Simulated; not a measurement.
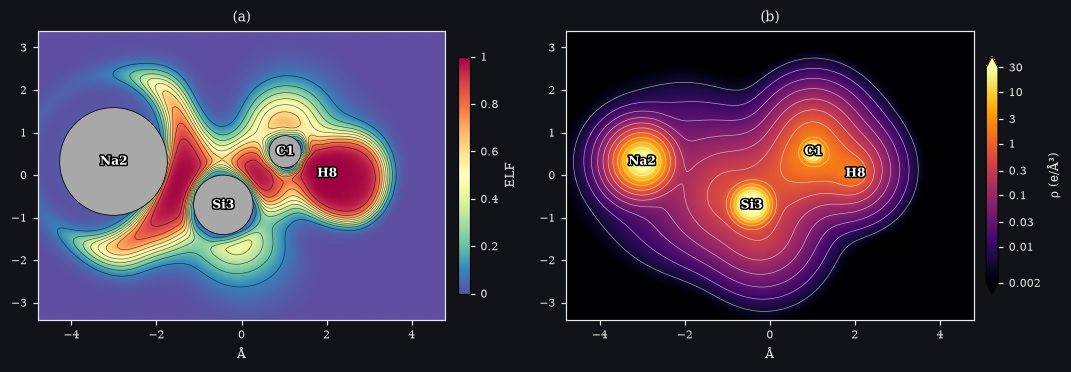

Figure 1: CH5NaSi (SMILES C[SiH2][Na]). (a) electron localisation function; (b) electron density on the plane of atoms Si3, C1 and H8. Grey discs cover the atomic cores in the ELF map.

Geometry: PBE0-D3(BJ)/def2-SVP.

These are results of an electronic-structure code, isolated molecule in a Gaussian basis; Kohn-Sham density functional theory, functional PBE0, not measurements.

```xyz
8

C     0.1605    0.3397   -0.8744
Na    1.0848    1.4170    2.9108
Si   -0.5889    0.5327    0.8794
H    -1.2242   -0.8087    1.1845
H     0.9938   -0.3806   -0.8662
H     0.5564    1.3011   -1.2380
H    -1.8034    1.4191    0.6919
H    -0.5894   -0.0155   -1.5991
```

### Read the bonding off the picture.

The plane passes through C, Na, Si and H nuclei.
C–Si (1.92 Å): the density is about 0.87 e/Å³ at the midpoint; the ELF peaks at about 0.95 between the atoms; a covalent bond.
Na–Si (2.78 Å): ρ is about 0.24 e/Å³ halfway; the ELF peaks at about 1 in the valence shell of Si, 1.2 Å from its nucleus, and is about 0.95 at the midpoint.
C–H (1.10 Å): ρ is about 1.9 e/Å³ halfway; the ELF climbs to about 1 towards the hydrogen, as it does in any bond to H (a covalent bond by its length).

The run behind this (8 atoms in its input) took 6.9 s of wall time on one thread of Arm Neoverse V2. Launch command: `dft run input.yaml --threads 1 --pin off --max-ram 2610MiB --events-out events.jsonl --progress --plain --runs-dir runs`. The host was shared, and the program was a development build.
